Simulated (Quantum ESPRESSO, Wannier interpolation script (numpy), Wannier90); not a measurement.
# Berry curvature and Hall response of 1T CrSe2 monolayer, part 2 of 3

Wanted: a Wannier model of 1T CrSe2 monolayer with spin–orbit coupling, checked against the run, and its Hall response.

Quantum ESPRESSO and Wannier90; PBE, plane waves, spinors with spin–orbit coupling; Wannier interpolation.

So far. Step 3 (Relaxation): Over 9 geometries the lattice constant goes from 3.472 to 3.455 Å and the thickness between the outer atoms from 2.97 to 3.00 Å; the total force ends at 0.011 eV/Å. Step 4 (The state with spin–orbit coupling): The run ends ferromagnetic, in the typed pattern.

**8. Wannier90**

Level of this step: PBE plane-wave DFT on spinors with spin-orbit coupling, PseudoDojo norm-conserving fully relativistic potentials; Wannier functions (Wannier90).

Wannier90 first disentangles the subspace, then fixes the gauge.

Input file w.win:

```
num_wann = 28
num_bands = 94
exclude_bands = 1-28
dis_win_max = 21.46
dis_froz_max = 3.34
dis_num_iter = 200
dis_conv_tol = 1e-7
dis_mix_ratio = 0.8
num_iter = 200
conv_tol = 1e-6
conv_window = 4
num_print_cycles = 50
guiding_centres = true
spinors = true
spn_formatted = true
write_u_matrices = true
begin projections
f=0.000000,-0.000000,0.500000:s;d
f=0.333333,0.666667,0.593789:s;p
f=0.666667,0.333333,0.406211:s;p
end projections
begin unit_cell_cart
ang
 3.45522246 0.00000000 0.00000000
 -1.72761123 2.99231043 0.00000000
 0.00000000 0.00000000 15.99000000
end unit_cell_cart
begin atoms_frac
Cr 0.00000000 -0.00000000 0.50000000
Se 0.33333333 0.66666667 0.59378858
Se 0.66666667 0.33333333 0.40621142
end atoms_frac
mp_grid = 5 5 1
begin kpoints
 0.0000000000 0.0000000000 0.0000000000
 0.0000000000 0.2000000000 0.0000000000
 0.0000000000 0.4000000000 0.0000000000
 ... (the rest of the uniform mesh)
end kpoints
```

Started as:

```sh
$ OMP_NUM_THREADS=1 mpirun -n 4 wannier90.x w > wannier90.out
```

Output:

```text
[excerpt: banners, tables of k-points and intermediate centres left out]
                                    SYSTEM
                                    ------
                              Lattice Vectors (Ang)
                    a_1     3.455222   0.000000   0.000000
                    a_2    -1.727611   2.992310   0.000000
                    a_3     0.000000   0.000000  15.990000
                   Unit Cell Volume:     165.32218  (Ang^3)
                        Reciprocal-Space Vectors (Ang^-1)
                    b_1     1.818460   1.049889  -0.000000
                    b_2     0.000000   2.099777   0.000000
                    b_3     0.000000  -0.000000   0.392945
 *----------------------------------------------------------------------------*
 |   Site       Fractional Coordinate          Cartesian Coordinate (Ang)     |
 +----------------------------------------------------------------------------+
 | cr   1   0.00000   0.00000   0.50000   |    0.00000   0.00000   7.99500    |
 | se   1   0.33333   0.66667   0.59379   |   -0.00000   1.99487   9.49468    |
 | se   2   0.66667   0.33333   0.40621   |    1.72761   0.99744   6.49532    |
 *----------------------------------------------------------------------------*
                                ------------
                                K-POINT GRID
                                ------------
             Grid size =  5 x  5 x  1      Total points =   25
 *---------------------------------- MAIN ------------------------------------*
 |  Number of Wannier Functions               :                28             |
 |  Number of Objective Wannier Functions     :                28             |
[... cut ...]
[... further iterations ...]
    100    -0.337E-03     0.0242597375       35.4191413107       2.46  <-- CONV
    150    -0.425E-03     0.0219351365       35.4000277232       2.84  <-- CONV
    200    -0.121E-03     0.0164268883       35.3894346089       3.23  <-- CONV
 Final State
  WF centre and spread    1  (  0.000000,  0.000000, -7.995000 )     2.41997704
  WF centre and spread    2  (  0.000000,  0.000000, -7.995000 )     2.56166021
  WF centre and spread    3  (  0.000000, -0.000000,  7.995000 )     0.74470106
  WF centre and spread    4  ( -0.000000, -0.000000, -7.995000 )     1.08985533
  WF centre and spread    5  ( -0.000000, -0.000000, -7.995000 )     0.77950406
  WF centre and spread    6  (  0.000000,  0.000000, -7.995000 )     0.93285623
  WF centre and spread    7  (  0.000000,  0.000000,  7.995000 )     0.77981386
  WF centre and spread    8  (  0.000000,  0.000000, -7.995000 )     0.93156440
  WF centre and spread    9  (  0.000000,  0.000000,  7.995000 )     0.75865491
  WF centre and spread   10  (  0.000000,  0.000000, -7.995000 )     0.99119615
  WF centre and spread   11  ( -0.000000,  0.000000,  7.995000 )     0.75797908
  WF centre and spread   12  ( -0.000000, -0.000000, -7.995000 )     0.99224062
  WF centre and spread   13  ( -0.035607,  2.039712, -5.979729 )     1.40430505
  WF centre and spread   14  ( -0.287731,  1.713537, -6.823291 )     1.32630735
  WF centre and spread   15  ( -0.268878,  2.378291, -6.746128 )     1.37437596
  WF centre and spread   16  ( -0.127322,  1.885467, -5.998702 )     1.34419451
  WF centre and spread   17  (  0.499301,  2.024246, -6.662162 )     1.36932385
  WF centre and spread   18  (  0.499931,  1.885426, -6.584938 )     1.31915844
  WF centre and spread   19  ( -0.193170,  1.535303, -6.667051 )     1.36983228
  WF centre and spread   20  ( -0.080550,  2.499095, -6.600388 )     1.31721843
  WF centre and spread   21  (  1.763220,  0.952597,  5.979729 )     1.40430506
  WF centre and spread   22  (  2.015341,  1.278774,  6.823292 )     1.32630741
  WF centre and spread   23  (  1.996480,  0.614013,  6.746130 )     1.37437597
  WF centre and spread   24  (  1.854934,  1.106843,  5.998702 )     1.34419446
  WF centre and spread   25  (  1.228309,  0.968076,  6.662160 )     1.36932375
  WF centre and spread   26  (  1.227680,  1.106884,  6.584937 )     1.31915847
  WF centre and spread   27  (  1.920791,  1.457003,  6.667051 )     1.36983227
  WF centre and spread   28  (  1.808162,  0.493216,  6.600388 )     1.31721844
  Sum of centres and spreads ( 13.820890, 23.938484,-31.980000 )    35.38943463
         Spreads (Ang^2)       Omega I      =    30.009760018
        ================       Omega D      =     0.032264154
                               Omega OD     =     5.347410437
    Final Spread (Ang^2)       Omega Total  =    35.389434609
 Writing checkpoint file w.chk... done
 *---------------------------------------------------------------------------*
 |                               PLOTTING                                    |
 *---------------------------------------------------------------------------*
 *===========================================================================*
 *===========================================================================*
 All done: wannier90 exiting
```

Read from the output:

| Item | Value |
| --- | --- |
| gauge-invariant spread | 30.01 Å² |
| diagonal spread | 0.03226 Å² |
| off-diagonal spread | 5.347 Å² |
| total spread | 35.39 Å² |

**9. Check of the interpolation**

Before any sum the model is held against the path.

Input file w.win:

```
(the same file with)
geninterp = true
```

Started as:

```sh
$ OMP_NUM_THREADS=1 postw90.x w > geninterp.out
```

Output:

```text
[excerpt: banners, tables of k-points and intermediate centres left out]
                                    SYSTEM
                                    ------
                              Lattice Vectors (Ang)
                    a_1     3.455222   0.000000   0.000000
                    a_2    -1.727611   2.992310   0.000000
                    a_3     0.000000   0.000000  15.990000
                   Unit Cell Volume:     165.32218  (Ang^3)
                        Reciprocal-Space Vectors (Ang^-1)
                    b_1     1.818460   1.049889  -0.000000
                    b_2     0.000000   2.099777   0.000000
                    b_3     0.000000  -0.000000   0.392945
 *----------------------------------------------------------------------------*
 |   Site       Fractional Coordinate          Cartesian Coordinate (Ang)     |
 +----------------------------------------------------------------------------+
 | cr   1   0.00000   0.00000   0.50000   |    0.00000   0.00000   7.99500    |
 | se   1   0.33333   0.66667   0.59379   |   -0.00000   1.99487   9.49468    |
 | se   2   0.66667   0.33333   0.40621   |    1.72761   0.99744   6.49532    |
 *----------------------------------------------------------------------------*
 *-------------------------------- POSTW90 -----------------------------------*
 |  Number of Wannier Functions               :                28             |
 |  Number of electrons per state             :                 1             |
 |  Scissor shift applied to conduction bands :             0.000             |
 |  Number of valence bands                   :       not defined             |
 |  Fermi energy (eV)                         :             0.000             |
 |  Output verbosity (1=low, 5=high)          :                 1             |
[... cut ...]
 *----------------------------------------------------------------------------*
 *----------------------------------------------------------------------------*
 *------------------------Generic Band Interpolation--------------------------*
 |  Compute Properties at given k-points      :                 T             |
 |  Calculate band gradients                  :                 F             |
 |  Write data into a single file             :                 T             |
 *----------------------------------------------------------------------------*
 *---------------------------------- K-MESH ----------------------------------*
 +----------------------------------------------------------------------------+
 |                    Distance to Nearest-Neighbour Shells                    |
 |                    ------------------------------------                    |
 |          Shell             Distance (Ang^-1)          Multiplicity         |
 |          -----             -----------------          ------------         |
 +----------------------------------------------------------------------------+
 | The b-vectors are chosen automatically                                     |
 | The following shells are used:                       1,  2                 |
 +----------------------------------------------------------------------------+
 |                        Shell   # Nearest-Neighbours                        |
 |                        -----   --------------------                        |
 |                          1               2                                 |
 |                          2               6                                 |
 +----------------------------------------------------------------------------+
 | Completeness relation is fully satisfied [Eq. (B1), PRB 56, 12847 (1997)]  |
 +----------------------------------------------------------------------------+
 |                  b_k Vectors (Ang^-1) and Weights (Ang^2)                  |
 |                  ----------------------------------------                  |
 |            No.         b_k(x)      b_k(y)      b_k(z)        w_b           |
 |            ---        --------------------------------     --------        |
 +----------------------------------------------------------------------------+
 |                           b_k Directions (Ang^-1)                          |
 |                           -----------------------                          |
 |            No.           x           y           z                         |
 |            ---        --------------------------------                     |
 +----------------------------------------------------------------------------+
 Reading restart information from file w.chk :
 written on   at 03:22:05 ... done
 *---------------------------------------------------------------------------*
 |                      Generic Band Interpolation routines                  |
 *---------------------------------------------------------------------------*
 |                                All done.                                  |
 *---------------------------------------------------------------------------*
 *===========================================================================*
 *===========================================================================*
 All done: postw90 exiting
```

Wannier model against the run's bands. The electronic bands at the labelled points (eV, zero at the Fermi level; # counts the bands kept):

| point | #11 | #12 | #13 | #14 | #15 | #16 | #17 | #18 |
| --- | --- | --- | --- | --- | --- | --- | --- | --- |
| Γ | -0.74 | 0.58 | 0.79 | 0.91 | 1.12 | 1.50 | 1.50 | 1.81 |
| M | -1.26 | -0.97 | -0.86 | -0.64 | -0.31 | 0.95 | 2.35 | 2.48 |
| K | -1.94 | -1.91 | -0.76 | -0.25 | -0.20 | 1.87 | 1.91 | 2.19 |
| Γ | -0.74 | 0.58 | 0.79 | 0.91 | 1.12 | 1.50 | 1.50 | 1.81 |

The same for DFT:

| point | #11 | #12 | #13 | #14 | #15 | #16 | #17 | #18 |
| --- | --- | --- | --- | --- | --- | --- | --- | --- |
| Γ | -0.74 | 0.58 | 0.79 | 0.91 | 1.12 | 1.50 | 1.50 | 1.81 |
| M | -1.26 | -0.98 | -0.88 | -0.64 | -0.30 | 0.95 | 2.35 | 2.49 |
| K | -1.94 | -1.91 | -0.76 | -0.25 | -0.20 | 1.86 | 1.89 | 2.20 |
| Γ | -0.74 | 0.58 | 0.79 | 0.91 | 1.12 | 1.50 | 1.50 | 1.81 |

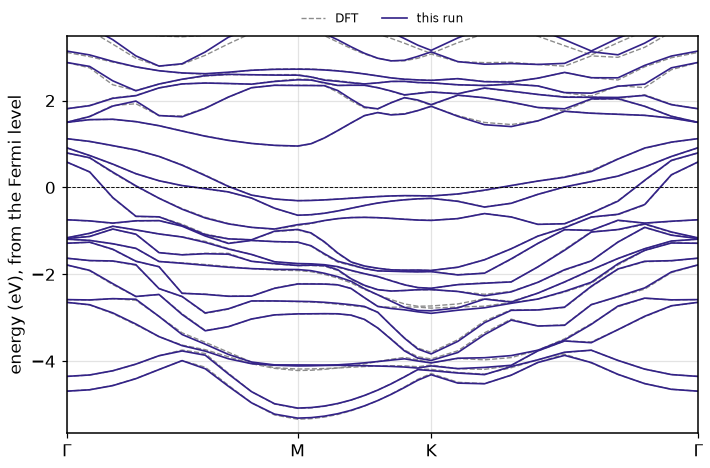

Electronic bands along the path; dashed: DFT.

Read from the output:

| Quantity | Value |
| --- | --- |
| miss along the path near the Fermi energy, r.m.s. | 0.0082 eV |
| miss along the path near the Fermi energy, largest | 0.0518 eV |

[end of part 2 of 3]

[Logs and program files are shortened in this print: banners, set-up blocks, solver, clock and traceback lines can be left out without a mark of their own.]

[Logs are printed without paths, hosts, clocks, repeated set-up lines and the standing remarks that a program may print on its own settings, such as how far it seeks lower states.]

[Hosts, paths, dates, database ids (printed as entryN), source tags and the programs' standing remarks are cut or masked in the printed files.]

[Where a cell is said to come from a database of computed structures, the database is the Materials Project.]

[Lattice constants of own cells that a recipe calls measured were typed without a cited source.]

[This study's Quantum ESPRESSO runs used version 7.5.]
